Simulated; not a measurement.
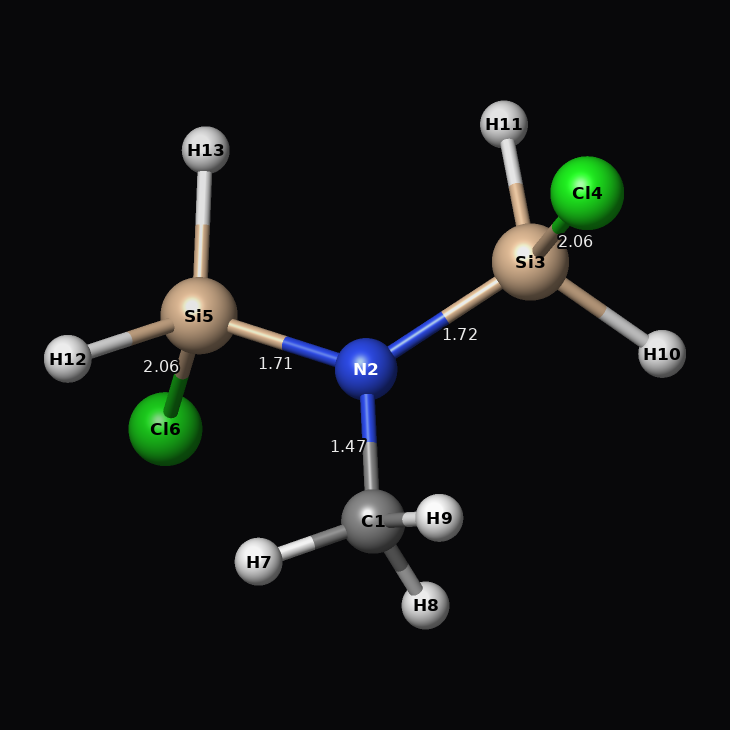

Bond lengths are marked in Å; every bond is drawn as one stick. Computed geometry: PBE0-D4/def2-TZVP optimisation. No frequency run is at hand to confirm it as a minimum.

Assign a bond order to each marked bond.

Answer. C1–N2 single; N2–Si3 single; N2–Si5 single; Si3–Cl4 single; Si5–Cl6 single.

Write the SMILES.

Answer. CN([SiH2]Cl)[SiH2]Cl

Time and hardware: the PBE0-D4/def2-TZVP relaxation behind this took 1.7 min on one NVIDIA H100 GPU, with 2 threads of AMD EPYC 7R13. Shared host and GPU; development build.
